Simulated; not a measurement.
## Ta$_{2}$Se$_{3}$: single-point calculation

The run: single-point calculation of Ta$_{2}$Se$_{3}$ (P-3m1, 5 atoms in the cell). Method and program: DFT PBE, scalar-relativistic, plane waves, PAW, spin-polarised.

The structure was built on a prototype by a generator; it need not be a known phase. It belongs to a series of runs on one base structure; here: A-type sesquioxide type (P-3m1, No. 164). Figures and captions count atoms from 1; the log counts them from 0 in places.

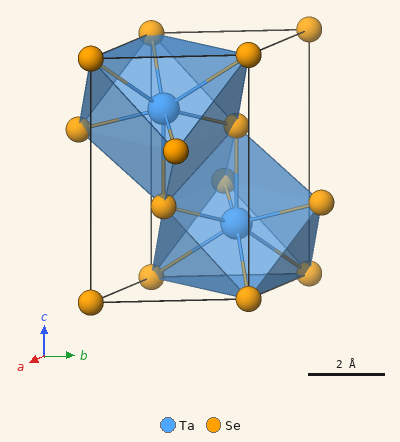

The structure as given in the input (polyhedral view of the cell of the calculation, seen slightly off an axis; polyhedra are completed across the faces of the cell).

Input:
```yaml
crystal:
  lattice:
    - [4.2146182556, 0.0, 0.0]
    - [-2.1073091278, 3.6499664766, 0.0]
    - [0.0, 0.0, 6.5572613977]
  atoms:
    - { symbol: Ta, position: [0.3333333333, 0.6666666667, 0.245], spin: 1.0 }
    - { symbol: Ta, position: [0.6666666667, 0.3333333333, 0.755], spin: 1.0 }
    - { symbol: Se, position: [0.0, 0.0, 0.0] }
    - { symbol: Se, position: [0.3333333333, 0.6666666667, 0.645] }
    - { symbol: Se, position: [0.6666666667, 0.3333333333, 0.355] }
basis:
  ecutwfc: 420
kpoints:
  mp_grid: { grid: [6, 6, 4] }
hamiltonian:
  xc: pbe
scf:
  occupations: { method: gaussian, width: 0.1 }
  lower_state_search: "off"
output:
  forces: true
  stress: true
  eigenvalues: true
  populations: true
magnetization:
  spin_polarized: true
```

Run as:
```bash
dft run input.yaml --threads 1 --pin off --max-ram 2560MiB --backend cpu --events-out ev --progress --plain --runs-dir out
```

Log:
```
Engine: dft, aarch64-unknown-linux-gnu
Pseudopotentials: kind: paw
Pseudopotential: Ta, paw, valence charge 13, recommended cutoff 420 eV (normal), Ta.paw
Pseudopotential: Se, paw, valence charge 16, recommended cutoff 420 eV (normal), Se.paw
Functional definition: PBE
  parameter kappa = 0.804
  parameter beta = 0.06672455060314922
  exchange = pbe_x(kappa = kappa, mu = beta*pi^2/3)
  correlation = pbe_c(beta = beta)
Crystal: 5 atoms, lattice volume = 100.872 Å³
Basis set: ecut = 420 eV, 1935 PW (Γ), exchange–correlation on 60×60×90 points (8 copies of the dense FFT grid, shifted against one another)
Bands: 46, of which v1, the nominal top of the filled ones, is band 37 counted from 1 (36 counted from 0)
Symmetry: 12 space group operations
Space group: P-3m1 (ITA 164), of the structure as read, at distance tolerance 4.7e-5 Å
Magnetic group: BNS 164.85 (UNI 1315), of the structure as read, at distance tolerance 4.7e-5 Å
k-points: 24 of 144
Non-local potential: Ta, projectors of the file, l = 0: 3, l = 1: 2, l = 2: 2, l = 3: 1
Non-local potential: Se, projectors of the file, l = 0: 2, l = 1: 2, l = 2: 3, l = 3: 1
PAW form: soft (Blöchl's): semilocal exchange-correlation on the pseudo side does not see the compensation charge
PAW one-centre angular grid: Ta, 590 points (default); XC on 64 Gauss nodes
PAW one-centre angular grid: Se, 590 points (default); XC on 64 Gauss nodes
Initial density: superposition of atomic densities (chi_scale 0.1, normalization cell, long waves kept (reshape's long-wave potential 0.02 eV rms))
Starting moments: Σ|m| = 2 μB on 2 of 5 sites
Initial wavefunctions: pseudopotential atomic-orbital guess
Functional: x = pbe(κ = 0.804, μ = 0.2195149727645171), c = pbe(β = 0.06672455060314922)
SCF iter   1: F=—  HF=-36273.771801 eV  |F-HF|=—  |Δ(HF+E_count)|=         —  Δρ=4.78e-2 (↑3.18e-2 ↓4.78e-2)  dr2=9.80e0  dr2_m=3.05e-1  M=1.227 μB ∫|m|=1.371 μB  β_m=0.30  ethr=3.10e-3  ⟨swp⟩=5.9  Hψ=8547  notcnv=0  defer=2
preconditioner: auto → Kerker (q_TF=auto, 2.591 Å⁻¹)  [metal: Δε(μ)=0.029 eV  Ē_g=7.754 eV  σ=0.100 eV  W_gap=0.16  n_scr=34 (ndim 8)  ℏωp=19.6 eV  f_vac=0.005  D(μ)=6.08/eV (n_scr^D=54)]
spin=Collinear: Kerker preconditioning applied to the charge; magnetization (m = ρ↑ − ρ↓) channel mixes plain (no charge-response kernel on spin).
SCF iter   2: F=—  HF=-36272.405283 eV  |F-HF|=—  |Δ(HF+E_count)|=    1.37e0  Δρ=2.99e-2 (↑1.99e-2 ↓2.99e-2)  dr2=3.09e0  dr2_m=1.59e-1  M=1.276 μB ∫|m|=1.365 μB  β_m=0.30  ethr=3.10e-3  ⟨swp⟩=2.1  Hψ=3022  notcnv=0  defer=93
SCF iter   3: F=—  HF=-36271.687774 eV  |F-HF|=—  |Δ(HF+E_count)|=   7.18e-1  Δρ=1.33e-2 (↑1.21e-2 ↓1.33e-2)  dr2=2.07e-1  dr2_m=8.87e-2  M=1.299 μB ∫|m|=1.360 μB  β_m=0.30  ethr=3.10e-3  ⟨swp⟩=2.4  Hψ=3009  notcnv=0  defer=93
SCF iter   4: F=—  HF=-36271.626522 eV  |F-HF|=—  |Δ(HF+E_count)|=   6.13e-2  Δρ=1.01e-2 (↑1.01e-2 ↓5.96e-3)  dr2=1.14e-1  dr2_m=4.74e-2  M=1.300 μB ∫|m|=1.355 μB  β_m=0.30  ethr=2.80e-4  ⟨swp⟩=2.1  Hψ=4609  notcnv=0  defer=95
SCF iter   5: F=—  HF=-36271.613922 eV  |F-HF|=—  |Δ(HF+E_count)|=   1.26e-2  Δρ=5.56e-3 (↑5.56e-3 ↓4.66e-3)  dr2=1.17e-2  dr2_m=2.27e-2  M=1.321 μB ∫|m|=1.378 μB  β_m=1.00  ethr=1.54e-4  ⟨swp⟩=2.0  Hψ=2802  notcnv=0  defer=95
SCF iter   6: F=—  HF=-36271.618370 eV  |F-HF|=—  |Δ(HF+E_count)|=   4.45e-3  Δρ=1.57e-3 (↑1.57e-3 ↓1.20e-3)  dr2=9.42e-3  dr2_m=4.26e-4  M=1.377 μB ∫|m|=1.438 μB  β_m=1.00  ethr=1.58e-5  ⟨swp⟩=2.0  Hψ=3864  notcnv=0  defer=95
SCF iter   7: F=—  HF=-36271.624718 eV  |F-HF|=—  |Δ(HF+E_count)|=   6.35e-3  Δρ=9.44e-4 (↑9.44e-4 ↓5.19e-4)  dr2=1.68e-3  dr2_m=2.53e-4  M=1.427 μB ∫|m|=1.490 μB  β_m=1.00  ethr=1.27e-5  ⟨swp⟩=2.0  Hψ=3827  notcnv=0  defer=95
SCF iter   8: F=—  HF=-36271.619072 eV  |F-HF|=—  |Δ(HF+E_count)|=   5.65e-3  Δρ=4.79e-4 (↑4.56e-4 ↓4.79e-4)  dr2=2.52e-4  dr2_m=1.35e-4  M=1.466 μB ∫|m|=1.531 μB  β_m=1.00  ethr=2.26e-6  ⟨swp⟩=2.0  Hψ=3815  notcnv=0  defer=95
SCF iter   9: F=—  HF=-36271.619245 eV  |F-HF|=—  |Δ(HF+E_count)|=   1.73e-4  Δρ=4.13e-4 (↑4.13e-4 ↓3.09e-4)  dr2=1.74e-4  dr2_m=1.00e-4  M=1.496 μB ∫|m|=1.564 μB  β_m=1.00  ethr=3.40e-7  ⟨swp⟩=2.0  Hψ=3888  notcnv=0  defer=95
SCF iter  10: F=—  HF=-36271.619468 eV  |F-HF|=—  |Δ(HF+E_count)|=   2.23e-4  Δρ=2.84e-4 (↑2.48e-4 ↓2.84e-4)  dr2=1.72e-5  dr2_m=6.14e-5  M=1.521 μB ∫|m|=1.591 μB  β_m=1.00  ethr=2.36e-7  ⟨swp⟩=2.0  Hψ=3954  notcnv=0  defer=95
SCF iter  11: F=—  HF=-36271.619599 eV  |F-HF|=—  |Δ(HF+E_count)|=   1.31e-4  Δρ=2.36e-4 (↑2.36e-4 ↓2.07e-4)  dr2=1.31e-5  dr2_m=4.38e-5  M=1.542 μB ∫|m|=1.613 μB  β_m=1.00  ethr=2.32e-8  ⟨swp⟩=2.0  Hψ=4033  notcnv=0  defer=95
SCF iter  12: F=—  HF=-36271.619692 eV  |F-HF|=—  |Δ(HF+E_count)|=   9.32e-5  Δρ=1.85e-4 (↑1.85e-4 ↓1.71e-4)  dr2=1.71e-6  dr2_m=2.89e-5  M=1.559 μB ∫|m|=1.631 μB  β_m=0.30  ethr=1.77e-8  ⟨swp⟩=2.2  Hψ=3968  notcnv=0  defer=95
Mixer restart at iter 12: flushing history
spin-set hold released at iteration 12 (site moments contracting): the magnetisation degrees of freedom join the quasi-Newton model from the next iteration; the mixer history was flushed
SCF iter  13: F=—  HF=-36271.619724 eV  |F-HF|=—  |Δ(HF+E_count)|=   3.18e-5  Δρ=1.79e-4 (↑1.79e-4 ↓1.64e-4)  dr2=1.59e-6  dr2_m=2.70e-5  M=1.563 μB ∫|m|=1.636 μB  β_m=0.46  ethr=2.30e-9  ⟨swp⟩=2.0  Hψ=3341  notcnv=0  defer=95
SCF iter  14: F=—  HF=-36271.619813 eV  |F-HF|=—  |Δ(HF+E_count)|=   8.84e-5  Δρ=1.47e-4 (↑1.47e-4 ↓1.36e-4)  dr2=1.17e-6  dr2_m=1.84e-5  M=1.582 μB ∫|m|=1.656 μB  β_m=0.20  ethr=2.15e-9  ⟨swp⟩=3.0  Hψ=4441  notcnv=0  defer=95
SCF iter  15: F=—  HF=-36271.619855 eV  |F-HF|=—  |Δ(HF+E_count)|=   4.25e-5  Δρ=1.25e-4 (↑1.25e-4 ↓1.12e-4)  dr2=9.38e-7  dr2_m=1.29e-5  M=1.593 μB ∫|m|=1.669 μB  β_m=0.34  ethr=1.58e-9  ⟨swp⟩=2.9  Hψ=4337  notcnv=0  defer=94
SCF iter  16: F=—  HF=-36271.619933 eV  |F-HF|=—  |Δ(HF+E_count)|=   7.80e-5  Δρ=5.54e-5 (↑5.54e-5 ↓5.01e-5)  dr2=4.15e-7  dr2_m=2.53e-6  M=1.627 μB ∫|m|=1.705 μB  β_m=0.79  ethr=1.27e-9  ⟨swp⟩=3.3  Hψ=4944  notcnv=0  defer=94
SCF iter  17: F=—  HF=-36271.619952 eV  |F-HF|=—  |Δ(HF+E_count)|=   1.84e-5  Δρ=6.37e-6 (↑4.68e-6 ↓6.37e-6)  dr2=1.95e-7  dr2_m=5.50e-9  M=1.653 μB ∫|m|=1.734 μB  β_m=0.90  ethr=5.61e-10  ⟨swp⟩=3.5  Hψ=5091  notcnv=0  defer=94
SCF iter  18: F=-36271.619952 eV  HF=-36271.619952 eV  |F-HF|=1.35e-8  |Δ(HF+E_count)|=   1.28e-7  Δρ=1.99e-6 (↑1.99e-6 ↓1.96e-6)  dr2=2.96e-8  dr2_m=4.76e-10  M=1.652 μB ∫|m|=1.732 μB  ethr=1.35e-10  ⟨swp⟩=10.4  Hψ=8850  notcnv=0
SCF 1 converged in 18 iterations: F = -36271.619952 eV  dr2 = 2.96e-8
  greatest PAW one-centre occupation: 1.000 electrons in one spin orbital (limit 2), on the Se atom at site 4 (counted from 0), in its partial waves of l = 2
```

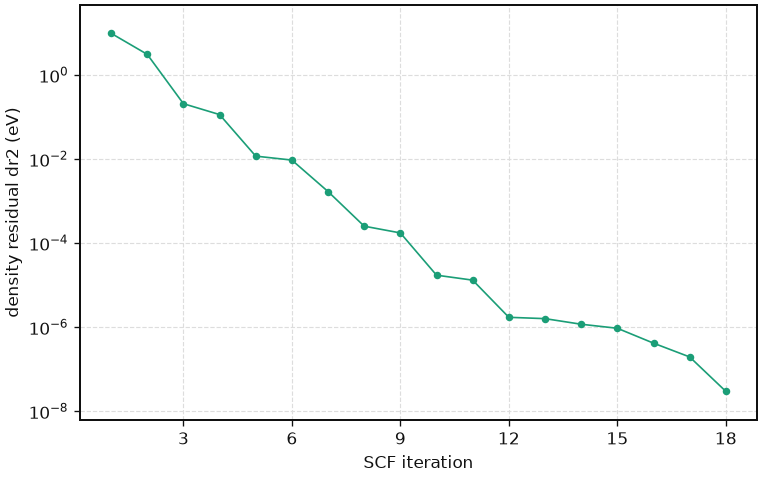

Convergence of the self-consistent field: density residual dr2 against the SCF iteration. The residual falls at every step.

```
SCF converged after 18 iterations
Magnetization: 1.6520 μB (37.8260 up, 36.1740 down)
Absolute magnetization: 1.7276 μB (∫|ρ↑−ρ↓|, with the PAW one-centre terms)
Spin contamination: 0.0101 ħ² per cell (⟨S²⟩ above its minimum at these occupations)
Per-site moments (μB) at R_I (Å): [(0.47200578299889595, 1.0469112043166366), (0.47200578299889595, 1.0469112043166366), (0.02500466926077968, 1.202770914458946), (-0.006653583427648995, 1.0469112043166366), (-0.006653583427649026, 1.0469112043166366)]
Free energy (F): -36271.619952 eV
Harris-Foulkes:  -36271.619952 eV  (|F-HF|=1.35e-8)
Internal energy: -36271.595885 eV  (E = F + TS)
E sigma→0 (E₀):  -36271.607918 eV
Entropy (-TS):   -0.024067 eV (-4.813 meV/atom)
Fermi energy:    14.421591 eV
--- Per-component energies (eV) ---
  E_band       = -1266.113449
  E_kinetic    = 1095.157771
  E_local      = -8028.688673  (includes V_loc(G=0)·N_el)
  E_nonlocal   = -1756.146118
  E_hartree    = 3849.756308
  E_xc         = -751.632806
  E_vxc        = -705.767210  (∫ρ·V_xc dr)
  E_paw        = -22528.120277  (= ΣΔE_a)
  E_vpaw       = 429.825001  (= ΣTr[D̂ρ^β])
  E_aug_tail   = -0.001394  (compensation charges beyond the density's cutoff)
  E_ewald      = -8151.920696
  E_smearing   = -0.024067  (= −TS)
  E_closure    = 0.000000  (closes the sum)
  Σ components = -36271.619952   (vs F -36271.619952, Δ=0.00e0)
--- Forces (eV/Å), atoms counted from 1 ---
  atom   1  Ta    -0.00000000     0.00000000    -1.23897516
  atom   2  Ta    -0.00000000     0.00000000     1.23897516
  atom   3  Se     0.00000000     0.00000000     0.00000000
  atom   4  Se    -0.00000000     0.00000000    -0.15780481
  atom   5  Se     0.00000000    -0.00000000     0.15780481
  max |Σ_I F_I| component: 2.22e-16 eV/Å
--- Stress (GPa, compression-positive) ---
        7.157359      -0.000000      -0.000000
       -0.000000       7.157359       0.000000
        0.000000       0.000000       3.902122
  P = ⅓ Tr σ = 6.0723 GPa (60.723 kbar)
--- Band table (eV; the first three rows and the last of 48) ---
  k-point 0 ↑: bands = ["-54.5307", "-54.5298", "-34.3172", "-34.3140", "-34.3117", "-34.3117", "-34.3111", "-34.3111", "-34.3062", "-34.3062", "-34.3007", "-34.3007", "-34.2010", "-34.2010", "-34.1808", "-34.1808", "-34.1690", "-21.1986", "-21.1480", "-21.0983", "-21.0983", "-21.0903", "-21.0903", "-1.6345", "0.4217", "0.7177", "8.6673", "8.6673", "8.7445", "8.9555", "8.9555", "9.1535", "11.9585", "11.9585", "12.9473", "12.9815", "12.9815", "13.7533", "14.8203", "14.8203", "15.4998", "16.6695", "16.7060", "16.7060", "18.9844", "19.1440"]
  k-point 1 ↑: bands = ["-54.5306", "-54.5299", "-34.3172", "-34.3140", "-34.3117", "-34.3117", "-34.3111", "-34.3111", "-34.3062", "-34.3062", "-34.3007", "-34.3007", "-34.2010", "-34.2010", "-34.1808", "-34.1808", "-34.1690", "-21.1916", "-21.1550", "-21.0972", "-21.0972", "-21.0914", "-21.0914", "-1.4881", "-0.1672", "1.2088", "7.9910", "8.3768", "8.3768", "9.3626", "9.3626", "10.0117", "11.7539", "11.7539", "12.1551", "13.3294", "13.3294", "14.2538", "14.2538", "14.3933", "15.9312", "17.4071", "17.4071", "17.5171", "18.4368", "18.8468"]
  k-point 2 ↑: bands = ["-54.5303", "-54.5302", "-34.3172", "-34.3140", "-34.3117", "-34.3117", "-34.3111", "-34.3111", "-34.3062", "-34.3062", "-34.3007", "-34.3007", "-34.2010", "-34.2010", "-34.1808", "-34.1808", "-34.1690", "-21.1788", "-21.1680", "-21.0954", "-21.0954", "-21.0933", "-21.0933", "-1.2439", "-0.6145", "1.4637", "7.6030", "8.2338", "8.2338", "9.6366", "9.6366", "10.7198", "11.4234", "11.6152", "11.6152", "13.5583", "13.5583", "13.9009", "13.9009", "14.7503", "16.9201", "17.5065", "17.9546", "17.9546", "18.7189", "18.7189"]
  k-point 23 ↓: bands = ["-54.2639", "-54.2639", "-34.3179", "-34.3179", "-34.3150", "-34.3126", "-34.3126", "-34.3124", "-34.3094", "-34.3067", "-34.3067", "-34.3040", "-34.1968", "-34.1968", "-34.1782", "-34.1782", "-34.1670", "-20.8009", "-20.8009", "-20.7455", "-20.7455", "-20.7411", "-20.7408", "0.0678", "0.0678", "0.5840", "7.2384", "7.2384", "7.8464", "10.0945", "10.4676", "10.4676", "10.9587", "10.9587", "11.2329", "14.1286", "14.6199", "15.1994", "15.1994", "15.9163", "16.1860", "16.1860", "17.5129", "17.5129", "18.3446", "19.8712"]
--- Löwdin populations: 5 sites ---
  site symbol       q [e]    m [muB]
     0     Ta     12.6395     0.8282
     1     Ta     12.6395     0.8282
     2     Se     16.3736     0.0238
     3     Se     16.0087    -0.0396
     4     Se     16.0087    -0.0396
  spilling = 0.004459 (of n_electrons = 74.000000)
```

File populations.tsv:
```
# site	symbol	l	j	q_up	q_dn
# orbitals = lowdin
# n_electrons = 74.000000
# spilling = 0.004459
0	Ta	0_5S	-	0.990160	0.990115
0	Ta	0_6S	-	0.359908	0.320292
0	Ta	1_5P	-	2.994625	2.994677
0	Ta	2_5D	-	2.389138	1.600577
1	Ta	0_5S	-	0.990160	0.990115
1	Ta	0_6S	-	0.359908	0.320292
1	Ta	1_5P	-	2.994625	2.994677
1	Ta	2_5D	-	2.389138	1.600577
2	Se	0_4S	-	0.904681	0.901559
2	Se	1_4P	-	2.294111	2.273438
2	Se	2_3D	-	4.999898	4.999878
3	Se	0_4S	-	0.848403	0.848674
3	Se	1_4P	-	2.136277	2.175624
3	Se	2_3D	-	4.999891	4.999875
4	Se	0_4S	-	0.848403	0.848674
4	Se	1_4P	-	2.136277	2.175624
4	Se	2_3D	-	4.999891	4.999875
```

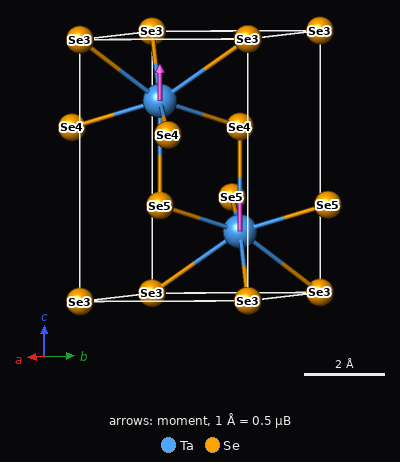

Magnetic moments of the sites as pink arrows (ball-and-stick view of the cell of the calculation, seen at an oblique angle; bonded neighbours outside the cell are drawn too; atoms are numbered from 1 in the order of the input); small moments hardly show. The run is collinear, so the axis drawn is arbitrary. Site moments: Ta1, Ta2 (0.47 μB). They are counted near the atoms and needn't add up to the moment of the cell.

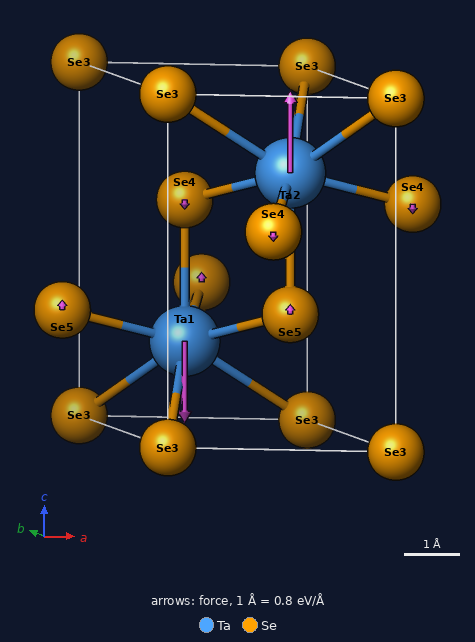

Forces on the atoms as pink arrows (ball-and-stick view of the cell of the calculation, seen slightly off an axis; bonded neighbours outside the cell are drawn too; atoms are numbered from 1 in the order of the input). The largest act on Ta1, Ta2 (1.24 eV/Å). The geometry is not a stationary point of this energy.

Summary:

```csv
quantity,value
outcome,converged
space group (tolerance 0.01 Å),P-3m1 (164)
electrons treated,74
free energy,−36271.6200 eV
Fermi energy,14.422 eV
gap on the k-point mesh,none (metallic)
net moment of the cell,1.65 μB
integrated absolute moment,1.73 μB
pressure,6.07 GPa
largest force (length of the vector),1.239 eV/Å
hardware,"1 thread of Arm Neoverse V1, 24 GiB of memory available, shared host"
wall time,33 s
peak memory,0.46 GiB
```

Notes:

Spin–orbit coupling is left out, which matters for Ta. The cell is under a pressure of 6.1 GPa at this level, so it is not at its equilibrium volume.
